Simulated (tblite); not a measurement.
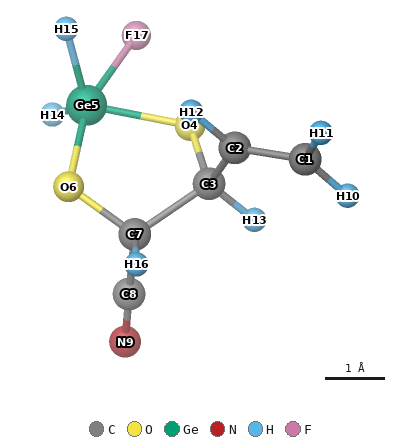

The starting structure (ball-and-stick view, seen at a tilt; atoms are numbered from 1 in the order of the input). Sticks mark near contacts. Bond lengths as drawn: C–C 1.35 to 1.56 Å, C–H 1.07 to 1.12 Å, C–N 1.17 Å, C–O 1.40 to 1.45 Å, F–Ge 1.87 Å, Ge–H 1.53 to 1.54 Å and Ge–O 1.80 to 1.81 Å.

**Run report: C5H7FGeNO2 (charge −1), geometry relaxation (part 1 of 2)**

- system: C5H7FGeNO2, charge −1
- method: GFN2-xTB geometry optimisation, gas phase (tblite 0.8.0)

The input
```
{"job": {"kind": "relax", "xc": "GFN2-xTB", "basis": "xTB"}, "charge": -1, "multiplicity": 1}
C      2.644400    -0.418100    -0.719200
C      1.526300     0.080700    -0.144200
C      0.165800    -0.110300    -0.656200
O     -0.461200     1.156500    -0.962900
Ge    -1.432800     1.698800     0.470000
O     -1.255700     0.109400     1.290300
C     -0.761000    -0.825000     0.369800
C     -1.863000    -1.510700    -0.295800
N     -2.741900    -2.056400    -0.840100
H      2.557100    -0.971600    -1.649000
H      3.616400    -0.272600    -0.293100
H      1.613600     0.626500     0.817700
H      0.169000    -0.686500    -1.575600
H     -2.856800     2.003000     0.010600
H     -0.755800     2.802600     1.301700
H     -0.180900    -1.590000     0.942500
F     -1.374600     3.046200    -0.827700
```

The first line tells a small driver script what to run in tblite; the rest is the geometry in Å.

Run on 1 CPU thread, shared host.

Command:
```bash
OMP_NUM_THREADS=1 python <driver script> task.json out
```

Output
```
step      E/eV     max force
  0    -875.99501    3.819
  1    -876.33513    8.349
  2    -876.52041    4.416
  3    -876.89857    1.977
  4    -877.06403    1.067
  5    -877.19882    1.451
  6    -877.25946    0.551
  7    -877.28043    0.479
  8    -877.30158    0.308
  9    -877.31277    0.276
 10    -877.32025    0.284
 11    -877.32765    0.228
 12    -877.33570    0.267
 13    -877.34167    0.209
 14    -877.34521    0.120
 15    -877.34763    0.128
 16    -877.34968    0.128
 17    -877.35115    0.100
 18    -877.35220    0.094
 19    -877.35322    0.103
 20    -877.35442    0.105
 21    -877.35564    0.087
 22    -877.35671    0.086
 23    -877.35769    0.084
 24    -877.35869    0.090
 25    -877.35969    0.084
 26    -877.36057    0.073
 27    -877.36128    0.065
 28    -877.36187    0.057
 29    -877.36236    0.055
 30    -877.36282    0.056
 31    -877.36336    0.061
 32    -877.36411    0.082
 33    -877.36509    0.096
 34    -877.36616    0.089
 35    -877.36718    0.100
 36    -877.36821    0.093
 37    -877.36936    0.090
 38    -877.37058    0.088
 39    -877.37160    0.070
 40    -877.37236    0.054
 41    -877.37303    0.057
 42    -877.37364    0.062
 43    -877.37416    0.074
 44    -877.37464    0.075
 45    -877.37519    0.062
 46    -877.37590    0.069
 47    -877.37667    0.059
 48    -877.37731    0.068
 49    -877.37787    0.064
 50    -877.37855    0.062
 51    -877.37938    0.080
 52    -877.38015    0.068
 53    -877.38073    0.064
 54    -877.38123    0.056
 55    -877.38180    0.070
 56    -877.38255    0.081
 57    -877.38344    0.067
 58    -877.38421    0.074
 59    -877.38486    0.063
 60    -877.38568    0.075
 61    -877.38651    0.080
 62    -877.38722    0.070
 63    -877.38765    0.062
 64    -877.38796    0.045
 65    -877.38822    0.041
 66    -877.38853    0.052
 67    -877.38886    0.059
 68    -877.38920    0.053
 69    -877.38949    0.040
 70    -877.38972    0.036
 71    -877.38988    0.035
 72    -877.39000    0.031
 73    -877.39009    0.023
 74    -877.39020    0.022
 75    -877.39028    0.026
 76    -877.39040    0.024
 77    -877.39048    0.021
 78    -877.39054    0.021
 79    -877.39059    0.027
 80    -877.39066    0.024
 81    -877.39072    0.021
 82    -877.39077    0.021
 83    -877.39080    0.021
 84    -877.39085    0.017
 85    -877.39091    0.019
 86    -877.39097    0.017
 87    -877.39101    0.014
 88    -877.39104    0.013
 89    -877.39107    0.012
 90    -877.39110    0.012
 91    -877.39113    0.013
 92    -877.39115    0.015
 93    -877.39117    0.009
```

Trajectory as extended XYZ (Å, eV, eV/Å), 13 of the 94 frames kept, from step=0 to step=93
```
17
Properties=species:S:1:pos:R:3:forces:R:3 step=0 energy=-875.99501
C     2.6444   -0.4181   -0.7192   -1.8400   0.4890   0.4130
C     1.5263    0.0807   -0.1442    2.0160  -0.4750   0.4750
C     0.1658   -0.1103   -0.6562   -1.4620   1.1610  -0.9020
O    -0.4612    1.1565   -0.9629    1.5260  -3.2490   1.3040
Ge   -1.4328    1.6988    0.4700   -0.4970   2.6290  -1.7720
O    -1.2557    0.1094    1.2903    0.4290  -1.3200  -0.1450
C    -0.7610   -0.8250    0.3698   -0.2670   0.0400   0.9670
C    -1.8630   -1.5107   -0.2958   -1.4730  -1.0250  -1.2680
N    -2.7419   -2.0564   -0.8401    2.0650   1.2770   1.3480
H     2.5571   -0.9716   -1.6490    0.1890   0.1270   0.2120
H     3.6164   -0.2726   -0.2931    0.1420   0.0280  -0.0200
H     1.6136    0.6265    0.8177   -0.1790  -0.2590  -0.7460
H     0.1690   -0.6865   -1.5756    0.1210  -0.3320  -0.3960
H    -2.8568    2.0030    0.0106   -0.4290  -1.0570   1.0670
H    -0.7558    2.8026    1.3017   -0.1060  -0.7420   0.4980
H    -0.1809   -1.5900    0.9425   -0.1140   0.1340  -0.2590
F    -1.3746    3.0462   -0.8277   -0.1210   2.5730  -0.7770
17
Properties=species:S:1:pos:R:3:forces:R:3 step=8 energy=-877.30158
C     2.6232   -0.4245   -0.7095    0.0220  -0.0430   0.0400
C     1.5324    0.0160   -0.1110   -0.0150   0.0440  -0.1210
C     0.1438   -0.1463   -0.6537    0.1610  -0.0410  -0.0170
O    -0.3894    1.0848   -0.9435   -0.0030   0.1990  -0.2350
Ge   -1.4290    1.9132    0.2550    0.0150  -0.1510   0.0700
O    -1.2505    0.0943    1.2789   -0.0010   0.1630  -0.0890
C    -0.7645   -0.8423    0.4261   -0.0160   0.0250  -0.1120
C    -1.8288   -1.5245   -0.2928   -0.2140  -0.1540  -0.0100
N    -2.7098   -2.0351   -0.8260    0.2390   0.1140   0.0910
H     2.5697   -0.9706   -1.6378    0.0150  -0.0630   0.0060
H     3.6131   -0.2651   -0.3075   -0.0490   0.0170  -0.0100
H     1.5838    0.6186    0.7847   -0.0470  -0.0600   0.0870
H     0.1764   -0.7399   -1.5850   -0.0750  -0.0780   0.1160
H    -2.9455    1.8508    0.1593    0.1710  -0.0570   0.0320
H    -0.7765    2.6999    1.3827   -0.0950  -0.1130  -0.0850
H    -0.1604   -1.6283    0.9391   -0.0510   0.1760   0.0450
F    -1.3791    3.3812   -0.9201   -0.0550   0.0210   0.1930
17
Properties=species:S:1:pos:R:3:forces:R:3 step=16 energy=-877.34968
C     2.6225   -0.4354   -0.7061    0.0190  -0.0290   0.0040
C     1.5272    0.0150   -0.1243    0.0020  -0.0330  -0.0410
C     0.1448   -0.1447   -0.6797    0.0540  -0.0170   0.0110
O    -0.3734    1.0887   -1.0009   -0.0600   0.0770  -0.0830
Ge   -1.4151    1.8960    0.2372   -0.0220  -0.0230   0.0910
O    -1.2481    0.1543    1.2414    0.0150   0.0100   0.0070
C    -0.7669   -0.8064    0.4147    0.0010  -0.0400  -0.0080
C    -1.8247   -1.5181   -0.2807   -0.0810  -0.0570  -0.0060
N    -2.6879   -2.0444   -0.8245    0.1020   0.0260   0.0470
H     2.5778   -0.9932   -1.6284    0.0120  -0.0040  -0.0110
H     3.6082   -0.2648   -0.3012   -0.0200  -0.0210   0.0270
H     1.5655    0.5919    0.7912   -0.0330   0.0000  -0.0370
H     0.1618   -0.7837   -1.5804    0.0000   0.0520   0.0300
H    -2.9174    1.8050    0.1715   -0.0330  -0.0030  -0.0910
H    -0.7973    2.6545    1.3844    0.0360   0.0160   0.0250
H    -0.1619   -1.5581    0.9653    0.0100   0.0020   0.0240
F    -1.4064    3.4255   -0.8404   -0.0020   0.0440   0.0110
17
Properties=species:S:1:pos:R:3:forces:R:3 step=23 energy=-877.35769
C     2.6218   -0.4523   -0.7052   -0.0080   0.0310  -0.0070
C     1.5231    0.0146   -0.1427   -0.0230  -0.0170   0.0070
C     0.1394   -0.1384   -0.6925   -0.0110   0.0030   0.0070
O    -0.3916    1.0920   -1.0127    0.0080   0.0570  -0.0240
Ge   -1.4210    1.8992    0.2477   -0.0050  -0.0030  -0.0030
O    -1.2369    0.1667    1.2417   -0.0130   0.0210   0.0180
C    -0.7611   -0.7985    0.4157   -0.0170  -0.0180   0.0440
C    -1.8176   -1.5242   -0.2635   -0.0040  -0.0040  -0.0590
N    -2.6661   -2.0611   -0.8185    0.0160  -0.0240   0.0370
H     2.5924   -1.0038   -1.6323   -0.0060  -0.0140   0.0180
H     3.5998   -0.2846   -0.2810   -0.0080  -0.0350   0.0120
H     1.5508    0.5888    0.7740    0.0290   0.0270  -0.0040
H     0.1556   -0.7786   -1.5903   -0.0480   0.0250  -0.0090
H    -2.9242    1.7910    0.1216    0.0550   0.0150  -0.0110
H    -0.7857    2.6485    1.4008   -0.0520  -0.0220  -0.0410
H    -0.1550   -1.5378    0.9779    0.0720  -0.0430  -0.0080
F    -1.4150    3.4608   -0.8018    0.0180   0.0010   0.0240
17
Properties=species:S:1:pos:R:3:forces:R:3 step=31 energy=-877.36336
C     2.6147   -0.4638   -0.7045    0.0000  -0.0290   0.0120
C     1.5162    0.0177   -0.1552   -0.0020   0.0250  -0.0110
C     0.1308   -0.1248   -0.7001    0.0020   0.0040  -0.0250
O    -0.3969    1.1082   -1.0154    0.0040   0.0490   0.0110
Ge   -1.4221    1.9033    0.2432   -0.0310   0.0220   0.0420
O    -1.2324    0.1654    1.2468   -0.0120   0.0560  -0.0200
C    -0.7528   -0.7933    0.4174   -0.0240  -0.0010   0.0230
C    -1.8034   -1.5342   -0.2536    0.0060  -0.0380  -0.0300
N    -2.6433   -2.0944   -0.7983   -0.0070  -0.0150   0.0180
H     2.5925   -1.0227   -1.6265   -0.0140  -0.0280   0.0010
H     3.5856   -0.3173   -0.2575    0.0140  -0.0030  -0.0200
H     1.5517    0.6023    0.7547   -0.0030   0.0140   0.0150
H     0.1229   -0.7585   -1.6005    0.0440  -0.0250  -0.0340
H    -2.9153    1.7856    0.0752    0.0000   0.0010   0.0070
H    -0.8065    2.6393    1.4075   -0.0240   0.0030   0.0230
H    -0.1263   -1.5265    0.9685    0.0250  -0.0180  -0.0020
F    -1.4067    3.4962   -0.7626    0.0190  -0.0160  -0.0100
17
Properties=species:S:1:pos:R:3:forces:R:3 step=39 energy=-877.37160
C     2.5966   -0.5079   -0.6944    0.0280  -0.0280  -0.0270
C     1.5127    0.0358   -0.1767    0.0450   0.0180   0.0110
C     0.1285   -0.0857   -0.7246   -0.0020   0.0040  -0.0060
O    -0.3897    1.1577   -1.0076   -0.0090  -0.0450   0.0090
Ge   -1.4370    1.9232    0.2579   -0.0020  -0.0430  -0.0330
O    -1.2415    0.1718    1.2188   -0.0280  -0.0100   0.0370
C    -0.7387   -0.7790    0.3942   -0.0050   0.0270   0.0200
C    -1.7707   -1.5721   -0.2456    0.0260   0.0160   0.0010
N    -2.6058   -2.1839   -0.7399    0.0030  -0.0080  -0.0160
H     2.5579   -1.0993   -1.5940   -0.0180  -0.0460  -0.0490
H     3.5720   -0.3833   -0.2534    0.0280   0.0080   0.0350
H     1.5545    0.6446    0.7159    0.0260   0.0410   0.0220
H     0.1186   -0.7095   -1.6317   -0.0030   0.0200  -0.0540
H    -2.9195    1.7884    0.0236   -0.0100   0.0340   0.0200
H    -0.8935    2.6399    1.4709   -0.0180  -0.0180   0.0100
H    -0.0748   -1.4853    0.9406   -0.0400   0.0010   0.0280
F    -1.3609    3.5268   -0.7151   -0.0200   0.0290  -0.0080
17
Properties=species:S:1:pos:R:3:forces:R:3 step=46 energy=-877.37590
C     2.5949   -0.5392   -0.6945   -0.0260   0.0060  -0.0050
C     1.5246    0.0475   -0.1929   -0.0070  -0.0070   0.0170
C     0.1350   -0.0671   -0.7333   -0.0560   0.0400   0.0080
O    -0.3912    1.1764   -1.0041    0.0210  -0.0280   0.0560
Ge   -1.4510    1.9273    0.2619   -0.0050   0.0060  -0.0660
O    -1.2579    0.1752    1.2066    0.0020  -0.0330  -0.0200
C    -0.7322   -0.7699    0.3891    0.0240   0.0230  -0.0280
C    -1.7479   -1.5873   -0.2458    0.0410   0.0190   0.0270
N    -2.5735   -2.2288   -0.7176   -0.0120  -0.0080  -0.0490
H     2.5368   -1.1541   -1.5788    0.0160  -0.0200   0.0000
H     3.5713   -0.4242   -0.2513    0.0120  -0.0150  -0.0110
H     1.5794    0.6774    0.6860    0.0300   0.0150  -0.0210
H     0.1203   -0.6721   -1.6550   -0.0100  -0.0290   0.0500
H    -2.9300    1.8096    0.0082   -0.0320   0.0040  -0.0020
H    -0.9525    2.6252    1.5015    0.0240   0.0220   0.0270
H    -0.0666   -1.4641    0.9489   -0.0050   0.0200  -0.0020
F    -1.3507    3.5505   -0.6898   -0.0180  -0.0150   0.0190
```

Cost: the GFN2-xTB geometry optimisation behind this (17 atoms in its input) took 1.7 s of wall time on one thread of Arm Neoverse V1. The machine was shared, so the time is rough.
